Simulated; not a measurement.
# Au3S: structure types compared, part 2 of 4

Aim: relax 2 candidate structures of Au3S by the same steps and rank them by energy.

DFT PBE, scalar-relativistic, plane waves, PAW.

**4. Relaxing cell and atoms (candidate A)**

Contents of input.yaml:

```yaml
crystal:
  lattice:
    - [0.0, 3.3099162539, 3.3099162539]
    - [3.3099162539, 0.0, 3.3099162539]
    - [3.3099162539, 3.3099162539, 0.0]
  atoms:
    - { symbol: S, position: [0.0, 0.0, 0.0] }
    - { symbol: Au, position: [0.5, 0.5, 0.5] }
    - { symbol: Au, position: [0.25, 0.25, 0.25] }
    - { symbol: Au, position: [0.75, 0.75, 0.75] }
basis:
  ecutwfc: 420
kpoints:
  mp_grid: { grid: [12, 12, 12] }
hamiltonian:
  xc: pbe
scf:
  occupations: { method: gaussian, width: 0.1 }
output:
  forces: true
  stress: true
  eigenvalues: true
relax:
  adjacent_minimum: "off"
  f_tol: 0.01
  max_steps: 80
  cell: { stress_tol: 0.05 }
```

Started as:

```
dft run input.yaml --threads 1 --pin off --max-ram 2560MiB --backend cpu --events-out ev --progress --plain --runs-dir out
```

The log of the run:

```text
Warning: RAYON_NUM_THREADS=1 ignored (pool sized by the plan → 1); use --threads N
Engine: dft, x86_64-unknown-linux-gnu
Pseudopotentials: kind: paw
Pseudopotential: S, paw, valence charge 6, recommended cutoff 420 eV (normal), S.paw
Pseudopotential: Au, paw, valence charge 19, recommended cutoff 420 eV (normal), Au.paw
Functional definition: PBE
  parameter kappa = 0.804
  parameter beta = 0.06672455060314922
  exchange = pbe_x(kappa = kappa, mu = beta*pi^2/3)
  correlation = pbe_c(beta = beta)
Crystal: 4 atoms, lattice volume = 72.524 Å³
Basis set: ecut = 420 eV, 1411 PW (Γ), exchange–correlation on 64×64×64 points (8 copies of the dense FFT grid, shifted against one another)
Bands: 38, of which v1, the nominal top of the filled ones, is band 32 counted from 1 (31 counted from 0)
Symmetry: 48 space group operations
Space group: Fm-3m (ITA 225), of the structure as read, at distance tolerance 4.2e-5 Å
k-points: 72 of 1728
Non-local potential: S, projectors of the file, l = 0: 2, l = 1: 2, l = 2: 2
Non-local potential: Au, projectors of the file, l = 0: 3, l = 1: 2, l = 2: 2, l = 3: 1
PAW form: soft (Blöchl's): semilocal exchange-correlation on the pseudo side does not see the compensation charge
PAW one-centre angular grid: S, 110 points (default); XC on 64 Gauss nodes
PAW one-centre angular grid: Au, 590 points (default); XC on 64 Gauss nodes
Initial density: superposition of atomic densities (neutral atoms: chi_scale 0, normalization atom), corrected by the library's trained network
Initial wavefunctions: pseudopotential atomic-orbital guess
Functional: x = pbe(κ = 0.804, μ = 0.2195149727645171), c = pbe(β = 0.06672455060314922)
SCF iter   1: F=—  HF=-40348.503572 eV  |F-HF|=—  |Δ(HF+E_count)|=         —  Δρ=6.02e-3  dr2=4.70e-2  ethr=1.77e-3  ⟨swp⟩=5.8  Hψ=9528  notcnv=0
preconditioner: auto → Kerker (q_TF=auto, 2.665 Å⁻¹)  [metal: Δε(μ)=0.021 eV  Ē_g=8.905 eV  σ=0.100 eV  W_gap=0.12  n_scr=14 (ndim 8)  ℏωp=27.2 eV  f_vac=0.000  D(μ)=2.94/eV (n_scr^D=26)]
SCF iter   2: F=—  HF=-40348.496831 eV  |F-HF|=—  |Δ(HF+E_count)|=   6.74e-3  Δρ=2.78e-3  dr2=9.01e-3  ethr=7.46e-5  ⟨swp⟩=1.2  Hψ=3329  notcnv=0
SCF iter   3: F=—  HF=-40348.495113 eV  |F-HF|=—  |Δ(HF+E_count)|=   1.72e-3  Δρ=6.09e-4  dr2=2.33e-4  ethr=1.43e-5  ⟨swp⟩=2.0  Hψ=3802  notcnv=0
SCF iter   4: F=—  HF=-40348.495110 eV  |F-HF|=—  |Δ(HF+E_count)|=   3.76e-6  Δρ=1.39e-4  dr2=1.15e-5  ethr=3.70e-7  ⟨swp⟩=1.9  Hψ=2968  notcnv=0
SCF iter   5: F=—  HF=-40348.495078 eV  |F-HF|=—  |Δ(HF+E_count)|=   3.19e-5  Δρ=3.79e-5  dr2=7.69e-7  ethr=1.83e-8  ⟨swp⟩=2.5  Hψ=4415  notcnv=0
SCF iter   6: F=-40348.495078 eV  HF=-40348.495078 eV  |F-HF|=3.68e-9  |Δ(HF+E_count)|=   1.27e-7  Δρ=7.15e-6  dr2=2.31e-8  ethr=1.59e-10  ⟨swp⟩=8.6  Hψ=11776  notcnv=0
SCF 1 converged in 6 iterations: F = -40348.495078 eV  dr2 = 2.31e-8
relax step   1: F+E_penalty+E_count = -40348.49507793 eV  Δ(F+E_penalty+E_count) = +0.000e0 eV  max|allowed force component| = 5.782e-17 eV/Å  Δτ_max = 0.0000 Å  P = -0.120 GPa  Ω = 72.524 Å³  (6 SCF iters, dr2 threshold 1.00e-7 eV, accepted)
Crystal: 4 atoms, lattice volume = 72.322 Å³
Initial density: handed on by an earlier stage of this run
Initial wavefunctions: those handed on with the density
iter 1 solved again at ethr=4.99e-8 eV; its pass at ethr=3.10e-3 eV (dr2=3.14e-5 eV) is discarded
SCF iter   1: F=—  HF=-40348.495132 eV  |F-HF|=—  |Δ(HF+E_count)|=         —  Δρ=2.15e-4  dr2=5.54e-5  ethr=4.99e-8  ⟨swp⟩=2.0  Hψ=11585  notcnv=0
preconditioner: auto → Kerker (q_TF=auto, 2.666 Å⁻¹)  [metal: Δε(μ)=0.016 eV  Ē_g=8.941 eV  σ=0.100 eV  W_gap=0.09  n_scr=14 (ndim 8)  ℏωp=27.3 eV  f_vac=0.000  D(μ)=3.36/eV (n_scr^D=26)]
SCF iter   2: F=—  HF=-40348.495088 eV  |F-HF|=—  |Δ(HF+E_count)|=   4.32e-5  Δρ=8.32e-5  dr2=6.21e-6  ethr=4.99e-8  ⟨swp⟩=2.1  Hψ=3728  notcnv=0
SCF iter   3: F=—  HF=-40348.495087 eV  |F-HF|=—  |Δ(HF+E_count)|=   1.30e-6  Δρ=3.08e-5  dr2=4.37e-7  ethr=9.86e-9  ⟨swp⟩=2.2  Hψ=3557  notcnv=0
SCF iter   4: F=-40348.495087 eV  HF=-40348.495087 eV  |F-HF|=3.57e-10  |Δ(HF+E_count)|=   2.28e-8  Δρ=6.02e-6  dr2=1.44e-8  ethr=5.73e-11  ⟨swp⟩=3.1  Hψ=10723  notcnv=0
SCF 2 converged in 4 iterations: F = -40348.495087 eV  dr2 = 1.44e-8
relax step   2: F+E_penalty+E_count = -40348.49508717 eV  Δ(F+E_penalty+E_count) = -9.236e-6 eV  max|allowed force component| = 2.244e-16 eV/Å  Δτ_max = 0.0000 Å  P = +0.192 GPa  Ω = 72.322 Å³  energy of the carried Pulay correction = +5.389e-5 eV  (4 SCF iters, dr2 threshold 3.61e-8 eV, rejected (line search))
Crystal: 4 atoms, lattice volume = 72.446 Å³
iter 1 solved again at ethr=1.93e-8 eV; its pass at ethr=3.10e-3 eV (dr2=1.21e-5 eV) is discarded
SCF iter   1: F=—  HF=-40348.495164 eV  |F-HF|=—  |Δ(HF+E_count)|=         —  Δρ=1.37e-4  dr2=2.20e-5  ethr=1.93e-8  ⟨swp⟩=2.0  Hψ=11581  notcnv=0
preconditioner: auto → Kerker (q_TF=auto, 2.666 Å⁻¹)  [metal: Δε(μ)=0.015 eV  Ē_g=8.932 eV  σ=0.100 eV  W_gap=0.09  n_scr=14 (ndim 8)  ℏωp=27.2 eV  f_vac=0.000  D(μ)=3.34/eV (n_scr^D=26)]
SCF iter   2: F=—  HF=-40348.495124 eV  |F-HF|=—  |Δ(HF+E_count)|=   4.01e-5  Δρ=5.07e-5  dr2=2.30e-6  ethr=1.93e-8  ⟨swp⟩=2.0  Hψ=3777  notcnv=0
SCF iter   3: F=—  HF=-40348.495128 eV  |F-HF|=—  |Δ(HF+E_count)|=   4.23e-6  Δρ=1.84e-5  dr2=1.48e-7  ethr=3.65e-9  ⟨swp⟩=2.4  Hψ=3785  notcnv=0
SCF iter   4: F=—  HF=-40348.495128 eV  |F-HF|=—  |Δ(HF+E_count)|=   7.79e-9  Δρ=3.47e-6  dr2=4.75e-9  ethr=2.36e-10  ⟨swp⟩=2.5  Hψ=4599  notcnv=0
SCF iter   5: F=—  HF=-40348.495128 eV  |F-HF|=—  |Δ(HF+E_count)|=  9.46e-10  Δρ=7.19e-7  dr2=4.04e-10  ethr=7.54e-12  ⟨swp⟩=2.1  Hψ=4275  notcnv=0
SCF iter   6: F=—  HF=-40348.495128 eV  |F-HF|=—  |Δ(HF+E_count)|=  3.64e-11  Δρ=2.56e-7  dr2=5.42e-11  ethr=1.00e-12  ⟨swp⟩=4.2  Hψ=9937  notcnv=0
SCF iter   7: F=-40348.495128 eV  HF=-40348.495128 eV  |F-HF|=7.28e-12  |Δ(HF+E_count)|=    0.00e0  Δρ=6.46e-8  dr2=2.40e-12  ethr=1.00e-12  ⟨swp⟩=4.0  Hψ=8794  notcnv=0
SCF 3 converged in 7 iterations: F = -40348.495128 eV  dr2 = 2.40e-12
relax step   3: F+E_penalty+E_count = -40348.49512807 eV  Δ(F+E_penalty+E_count) = -5.014e-5 eV  max|allowed force component| = 1.249e-16 eV/Å  Δτ_max = 0.0000 Å  P = -0.000 GPa  Ω = 72.446 Å³  energy of the carried Pulay correction = +2.076e-5 eV  (7 SCF iters, accepted)
Initial wavefunctions: pseudopotential atomic-orbital guess (no wavefunctions were taken with the density)
iter 1 solved again at ethr=9.83e-9 eV; its pass at ethr=3.10e-3 eV (dr2=6.19e-6 eV) is discarded
SCF iter   1: F=—  HF=-40348.495134 eV  |F-HF|=—  |Δ(HF+E_count)|=         —  Δρ=2.63e-6  dr2=1.06e-9  ethr=9.83e-9  ⟨swp⟩=4.3  Hψ=17581  notcnv=0
preconditioner: auto → Kerker (q_TF=auto, 2.666 Å⁻¹)  [metal: Δε(μ)=0.015 eV  Ē_g=8.931 eV  σ=0.100 eV  W_gap=0.09  n_scr=14 (ndim 8)  ℏωp=27.2 eV  f_vac=0.000  D(μ)=3.35/eV (n_scr^D=26)]
SCF iter   2: F=—  HF=-40348.495106 eV  |F-HF|=—  |Δ(HF+E_count)|=   2.84e-5  Δρ=1.34e-6  dr2=3.15e-10  ethr=1.69e-12  ⟨swp⟩=2.7  Hψ=5766  notcnv=0
SCF iter   3: F=—  HF=-40348.495106 eV  |F-HF|=—  |Δ(HF+E_count)|=  8.73e-11  Δρ=5.67e-7  dr2=4.13e-11  ethr=1.00e-12  ⟨swp⟩=1.0  Hψ=2736  notcnv=0
SCF iter   4: F=-40348.495106 eV  HF=-40348.495106 eV  |F-HF|=0.00e0  |Δ(HF+E_count)|=  2.91e-11  Δρ=4.33e-8  dr2=1.22e-12  ethr=1.00e-12  ⟨swp⟩=5.2  Hψ=9811  notcnv=0
SCF 4 converged in 4 iterations: F = -40348.495106 eV  dr2 = 1.22e-12
relax step   4: F+E_penalty+E_count = -40348.49510565 eV  Δ(F+E_penalty+E_count) = +2.242e-5 eV  max|allowed force component| = 1.989e-16 eV/Å  Δτ_max = 0.0000 Å  P = -0.000 GPa  Ω = 72.446 Å³  stress off target by 2.58e-4 GPa  SCF on the basis re-selected at this cell (its energy is not comparable with the rows above)  (4 SCF iters)
basis re-selected at this cell: Δ(F+E_penalty+E_count) = +2.242e-5 eV, ΔP = +0.000 GPa vs the last step (what re-selecting the basis moved, of the pressure what is left beyond the Pulay correction that the steps carried, after the strain that the cell walked since its last selection, with what the two solves' SCF thresholds leave and, on support functions, any second-order correction that the steps lacked; it is no measure of the basis error at this ecutwfc). This SCF's stress stands 2.58e-4 GPa from its target on what of the cell is left free (relax.cell.stress_tol is 5.00e-2 GPa) and its largest allowed force component is 1.99e-16 eV/Å (relax.f_tol is 1.00e-2 eV/Å): within both
SCF converged after 4 iterations
Free energy (F): -40348.495106 eV
Harris-Foulkes:  -40348.495106 eV  (|F-HF|=0.00e0)
Internal energy: -40348.478378 eV  (E = F + TS)
E sigma→0 (E₀):  -40348.486742 eV
Entropy (-TS):   -0.016728 eV (-4.182 meV/atom)
Fermi energy:    15.829085 eV
--- Per-component energies (eV) ---
  E_band       = -798.792380
  E_kinetic    = 1917.661922
  E_local      = -6339.464074  (includes V_loc(G=0)·N_el)
  E_nonlocal   = 254.589157
  E_hartree    = 2684.561097
  E_xc         = -777.915532
  E_vxc        = -908.788071  (∫ρ·V_xc dr)
  E_paw        = -29721.835380  (= ΣΔE_a)
  E_vpaw       = -1091.917836  (= ΣTr[D̂ρ^β])
  E_aug_tail   = 0.004414  (compensation charges beyond the density's cutoff)
  E_ewald      = -8366.079982
  E_smearing   = -0.016728  (= −TS)
  E_closure    = 0.000000  (closes the sum)
  Σ components = -40348.495106   (vs F -40348.495106, Δ=0.00e0)
--- Forces (eV/Å), atoms counted from 1 ---
  atom   1  S      0.00000000    -0.00000000     0.00000000
  atom   2  Au     0.00000000     0.00000000    -0.00000000
  atom   3  Au     0.00000000     0.00000000     0.00000000
  atom   4  Au    -0.00000000    -0.00000000    -0.00000000
  max |Σ_I F_I| component: 5.55e-17 eV/Å
--- Stress (GPa, compression-positive) ---
       -0.000258       0.000000       0.000000
        0.000000      -0.000258      -0.000000
        0.000000      -0.000000      -0.000258
  P = ⅓ Tr σ = -0.0003 GPa (-0.003 kbar)
--- Band table (eV; the first three rows and the last of 72) ---
  k-point 0: bands = ["-88.9913", "-88.9876", "-88.9727", "-40.4905", "-40.4905", "-40.4905", "-40.4608", "-40.4608", "-40.4608", "-40.3929", "-40.3929", "-40.3929", "2.6306", "10.3348", "10.3348", "10.3348", "10.5772", "10.5772", "10.6972", "11.4942", "11.4942", "11.4942", "13.4583", "13.4583", "13.4583", "13.5140", "13.5140", "13.6454", "13.6454", "15.5073", "15.5073", "15.5073", "19.1180", "20.8008", "20.8008", "20.8008", "23.0000", "23.0000"]
  k-point 1: bands = ["-88.9911", "-88.9876", "-88.9728", "-40.4916", "-40.4916", "-40.4916", "-40.4599", "-40.4599", "-40.4583", "-40.3943", "-40.3927", "-40.3927", "2.6617", "9.9152", "10.2809", "10.2809", "10.6879", "10.6879", "11.1677", "11.4890", "11.4890", "11.5577", "13.2369", "13.3394", "13.3394", "13.5021", "13.5021", "13.6883", "13.6883", "15.5372", "15.5372", "15.6036", "18.7466", "20.7068", "20.7300", "20.7300", "22.4519", "23.0390"]
  k-point 2: bands = ["-88.9908", "-88.9877", "-88.9731", "-40.4942", "-40.4942", "-40.4931", "-40.4579", "-40.4579", "-40.4531", "-40.3981", "-40.3920", "-40.3920", "2.7478", "9.4933", "10.2281", "10.2281", "10.8922", "10.8922", "11.3205", "11.4877", "11.4877", "12.1093", "12.8160", "13.1105", "13.1105", "13.4738", "13.4738", "13.7034", "13.7034", "15.6113", "15.6113", "15.6926", "17.8877", "20.4654", "20.5339", "20.5339", "23.1440", "23.1967"]
  k-point 71: bands = ["-88.9882", "-88.9882", "-88.9752", "-40.5166", "-40.4918", "-40.4918", "-40.4633", "-40.4410", "-40.4410", "-40.4005", "-40.4005", "-40.3867", "3.2099", "9.6951", "9.6951", "10.5316", "11.0103", "11.2190", "11.6153", "11.6153", "11.9481", "11.9481", "11.9833", "12.6700", "13.0512", "13.2285", "13.3120", "13.3120", "13.8736", "13.8736", "14.2068", "17.8145", "18.3062", "18.4581", "18.4581", "23.0011", "23.0011", "25.5145"]
--- Relaxed structure (3 steps of the walk, 2 accepted, 1 SCFs on fresh bases) ---
  F+E_penalty+E_count = -40348.49510565 eV   max|allowed force component| = 1.989e-16 eV/Å   (the final SCF, on the basis selected at the relaxed cell)
  cell:  # Å, volume = 72.4460 Å³
    - [-2.0699948883638332e-35, 3.3087306631636926, 3.3087306631636926]
    - [3.3087306631636926, -3.821529024671693e-35, 3.3087306631636926]
    - [3.3087306631636926, 3.3087306631636926, -2.706916392475782e-35]
  atoms:
    - { symbol: S, position: [-6.667222245709365e-36, 1.818333339738919e-36, -3.091166677556159e-35] }
    - { symbol: Au, position: [0.5, 0.5, 0.5] }
    - { symbol: Au, position: [0.25, 0.25, 0.25] }
    - { symbol: Au, position: [0.7500000000000001, 0.7500000000000001, 0.7500000000000001] }
```

Wall time 29 s (1 thread of Intel Xeon Platinum 8488C (Sapphire Rapids), shared host); peak memory 0.48 GiB.

Relaxation path:

| step | E - E(step 1) (eV/cell) | largest force component (eV/Å) | pressure (GPa) | volume (Å³) |
| --- | --- | --- | --- | --- |
| 1 | 0.0000 | 0.0000 | -0.12 | 72.52 |
| 2 | 0.0000 | 0.0000 | 0.19 | 72.32 |
| 3 | -0.0001 | 0.0000 | 0.00 | 72.45 |
| 4 | 0.0000 | 0.0000 | 0.00 | 72.45 |

Step 1 is the start. Step 4 repeats the geometry before it on a plane-wave basis chosen anew for that cell, so its energy need not be comparable with the rows above. Step 2 was tried and not accepted.

Lengths and angles in the start's conventional setting:

|  | before | after | change |
| --- | --- | --- | --- |
| a (Å) | 6.620 | 6.617 | 0.0 % |
| b (Å) | 6.620 | 6.617 | 0.0 % |
| c (Å) | 6.620 | 6.617 | 0.0 % |
| volume (Å³/atom) | 18.13 | 18.11 | -0.1 % |
| shortest distance (Å) | 2.866 | 2.865 | 0.0 % |
| space group (0.01 Å) | Fm-3m | Fm-3m | same |

The run keeps the 48 symmetry operations of the start, so it could not have lowered the symmetry.

**5. Variant: dr2_threshold 1.0e-08**

Contents of input.yaml:

```yaml
crystal:
  lattice:
    - [0.0, 3.3087306632, 3.3087306632]
    - [3.3087306632, 0.0, 3.3087306632]
    - [3.3087306632, 3.3087306632, 0.0]
  atoms:
    - { symbol: S, position: [0.0, 0.0, 0.0] }
    - { symbol: Au, position: [0.5, 0.5, 0.5] }
    - { symbol: Au, position: [0.25, 0.25, 0.25] }
    - { symbol: Au, position: [0.75, 0.75, 0.75] }
basis:
  ecutwfc: 420
kpoints:
  mp_grid: { grid: [12, 12, 12] }
hamiltonian:
  xc: pbe
scf:
  occupations: { method: gaussian, width: 0.1 }
  convergence: { dr2_threshold: 1.0e-08 }
output:
  forces: true
  eigenvalues: true
  stress: true
```

Started as:

```
dft run input.yaml --threads 1 --pin off --max-ram 2560MiB --backend cpu --events-out ev --progress --plain --runs-dir out
```

The log of the run, shortened:

```text
Warning: output.stress: scf.convergence.dr2_threshold = 1e-8 eV is looser than the 4e-10 eV advised for a printed stress (1e-10 eV for each atom of the cell: 4). What an SCF threshold leaves in a stress goes as its square root, and in the free energy as the threshold itself, and one [...]
Warning: RAYON_NUM_THREADS=1 ignored (pool sized by the plan → 1); use --threads N
[...]
Pseudopotentials: kind: paw
Pseudopotential: S, paw, valence charge 6, recommended cutoff 420 eV (normal), S.paw
Pseudopotential: Au, paw, valence charge 19, recommended cutoff 420 eV (normal), Au.paw
[...]
Free energy (F): -40348.495106 eV
[...]
E sigma→0 (E₀):  -40348.486742 eV
Entropy (-TS):   -0.016727 eV (-4.182 meV/atom)
Fermi energy:    15.829083 eV
[...]
--- Forces (eV/Å), atoms counted from 1 ---
  atom   1  S     -0.00000000     0.00000000     0.00000000
  atom   2  Au     0.00000000    -0.00000000    -0.00000000
  atom   3  Au    -0.00000000     0.00000000    -0.00000000
  atom   4  Au    -0.00000000    -0.00000000     0.00000000
[...]
--- Stress (GPa, compression-positive) ---
       -0.000263      -0.000000       0.000000
       -0.000000      -0.000263      -0.000000
        0.000000       0.000000      -0.000263
  P = ⅓ Tr σ = -0.0003 GPa (-0.003 kbar)
--- Band table (eV; the first three rows and the last of 72) ---
[...]
```

Wall time 8.5 s (1 thread of Intel Xeon Platinum 8488C (Sapphire Rapids), shared host); peak memory 0.44 GiB.

| run | ending | energy change | pressure (GPa) | gap (eV) | force (eV/Å) | cycles | time |
| --- | --- | --- | --- | --- | --- | --- | --- |
| step 4 | converged | 0 | 0.0 | 0.00 | 0.00 | - | 29 s |
| variant | converged | 0.0 meV/atom | 0.0 | 0.00 | 0.00 | 7 | 8.5 s |

With the changed convergence setting the energy agrees within 0.5 meV/atom.

**6. Candidate B: Li3N type (P6/mmm, No. 191)**

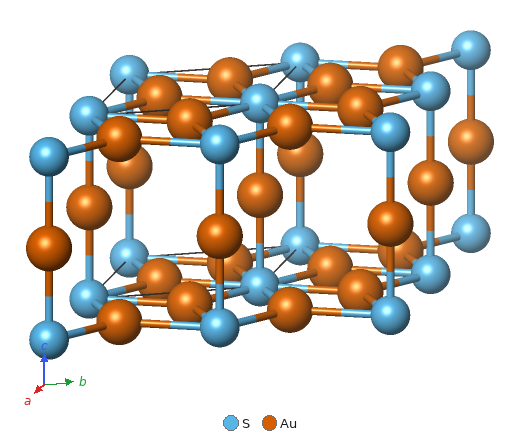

The start of candidate B, seen slightly off an axis (sulfur blue, gold orange); 2×2×1 cells, with atoms on the faces drawn twice.

```cif
data_structure
_symmetry_space_group_name_H-M 'P 1'
_symmetry_Int_Tables_number 1
_cell_length_a 4.4372
_cell_length_b 4.4372
_cell_length_c 4.6830
_cell_angle_alpha 90.000
_cell_angle_beta 90.000
_cell_angle_gamma 120.000
_cell_volume 79.85
loop_
_atom_site_label
_atom_site_type_symbol
_atom_site_fract_x
_atom_site_fract_y
_atom_site_fract_z
_atom_site_occupancy
S1 S 0.00000 0.00000 0.00000 1
Au1 Au 0.00000 0.00000 0.50000 1
Au2 Au 0.33333 0.66667 0.00000 1
Au3 Au 0.66667 0.33333 0.00000 1
```

**7. Probe: one point at the start (candidate B)**

Contents of input.yaml:

```yaml
crystal:
  lattice:
    - [4.437217183, 0.0, 0.0]
    - [-2.2186085915, 3.8427428027, 0.0]
    - [0.0, 0.0, 4.6830222819]
  atoms:
    - { symbol: S, position: [0.0, 0.0, 0.0] }
    - { symbol: Au, position: [0.0, 0.0, 0.5] }
    - { symbol: Au, position: [0.3333333333, 0.6666666667, 0.0] }
    - { symbol: Au, position: [0.6666666667, 0.3333333333, 0.0] }
basis:
  ecutwfc: 420
kpoints:
  mp_grid: { grid: [6, 6, 4] }
hamiltonian:
  xc: pbe
scf:
  occupations: { method: gaussian, width: 0.1 }
  lower_state_search: "off"
output:
  forces: true
  stress: true
  eigenvalues: true
```

Started as:

```
dft run input.yaml --threads 1 --pin off --max-ram 2560MiB --backend cpu --events-out ev --progress --plain --runs-dir out
```

The log of the run, shortened:

```text
[...]
SCF converged after 7 iterations
Free energy (F): -40347.496349 eV
[...]
E sigma→0 (E₀):  -40347.491475 eV
Entropy (-TS):   -0.009748 eV (-2.437 meV/atom)
Fermi energy:    14.554952 eV
[...]
--- Forces (eV/Å), atoms counted from 1 ---
  atom   1  S     -0.00000000     0.00000000     0.00000000
  atom   2  Au     0.00000000    -0.00000000     0.00000000
  atom   3  Au     0.00000000    -0.00000000     0.00000000
  atom   4  Au     0.00000000     0.00000000     0.00000000
[...]
--- Stress (GPa, compression-positive) ---
       24.722583      -0.000000       0.000000
       -0.000000      24.722583       0.000000
        0.000000       0.000000       8.063458
  P = ⅓ Tr σ = 19.1695 GPa (191.695 kbar)
--- Band table (eV; the first three rows and the last of 21) ---
[...]
```

Run time: 2.3 s. Hardware: 1 thread of Intel Xeon Platinum 8488C (Sapphire Rapids), shared host; peak memory 0.39 GiB.

From the probe: pressure 19.2 GPa, largest force 0.00 eV/Å, gap on this mesh none (metal). With stress or forces this large, a rough relaxation on a coarse mesh goes ahead of the careful one.

(Continued in part 3 of 4.)
